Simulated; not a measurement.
Input of the run:

```
crystal:
  lattice:
    - [3.172136157, 1.8314336661, 6.8246966552]
    - [-3.172136157, 1.8314336661, 6.8246966552]
    - [0.0, -3.6628673264, 6.8246966568]
  atoms:
    - { symbol: Zr, position: [0.5, 0.5, 0.5] }
    - { symbol: Hf, position: [0.8333331293, 0.8333331293, 0.8333331293] }
    - { symbol: Hf, position: [0.1666668707, 0.1666668707, 0.1666668707] }
    - { symbol: S, position: [0.4293185737, 0.0936505944, 0.7649887417] }
    - { symbol: S, position: [0.0936505944, 0.7649887417, 0.4293185737] }
    - { symbol: S, position: [0.7649887417, 0.4293185737, 0.0936505944] }
    - { symbol: S, position: [0.2350112583, 0.5706814263, 0.9063494056] }
    - { symbol: S, position: [0.9063494056, 0.2350112583, 0.5706814263] }
    - { symbol: S, position: [0.5706814263, 0.9063494056, 0.2350112583] }
basis:
  ecutwfc: 420
kpoints:
  mp_grid: { grid: [6, 6, 6] }
  band_path:
    path:
      - [[0.0, 0.0, 0.0], [-0.5, -0.5, -0.5], [-0.5, -0.21467586, -0.78532414]]
      - [[-0.21467586, 0.21467586, -0.5], [0.0, 0.0, -0.5], [0.0, 0.0, 0.0], [0.0, 0.35733793, -0.35733793]]
      - [[-0.35733793, 0.0, -0.64266207], [-0.5, 0.0, -0.5], [0.0, 0.0, 0.0]]
    npoints: 14
hamiltonian:
  xc: pbe
scf:
  occupations: { method: gaussian, width: 0.02 }
  n_extra_bands: 22
output:
  forces: true
  stress: true
  eigenvalues: true
  populations: true
  dos: { projected: true, de: 0.02, nscf_kmesh: { grid: [9, 9, 9] } }
  bader: true
  write_density: true
  write_potential: true
  elf: true
  volumetric_format: npy
```

Run as:
```bash
dft run input.yaml --threads 1 --pin off --max-ram 2560MiB --backend cpu --events-out ev --progress --plain --runs-dir out
```

What does the calculation give for the electronic structure? The path is Γ–T–H2|H0–L–Γ–S0|S2–F–Γ.

The material is gapped. The gap along this path is 1.20 eV and indirect, from the valence-band top at Γ to the conduction-band bottom at L; the smallest direct gap is 1.63 eV, between L and Γ. Two bands meet at the valence-band top at Γ: it is doubly degenerate (spin aside). The top valence band spans 0.7 eV and the lowest conduction band 0.9 eV. The direct gaps are 1.83 eV at F, 1.90 eV at Γ and 1.92 eV at T.

The structure is an invented one, so it need not be a known or stable phase. Spin-orbit coupling is left out, which matters for Hf.

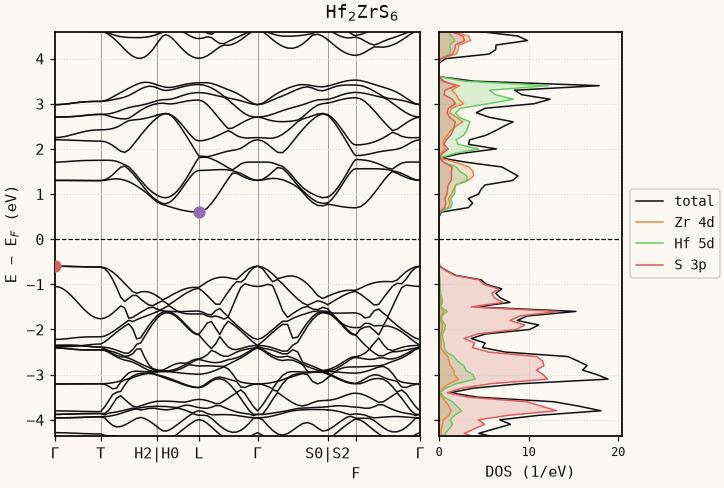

Band structure and density of states. Energies are counted from the Fermi level. The partial curves are projected on Löwdin-orthogonalised atomic shells.

Run time: the PBE single point behind this (9 atoms in its input) took 4.8 min of wall time on one thread of Arm Neoverse V2, with a peak memory of 1.4 GiB. The host was shared with other jobs. The program was a development build.
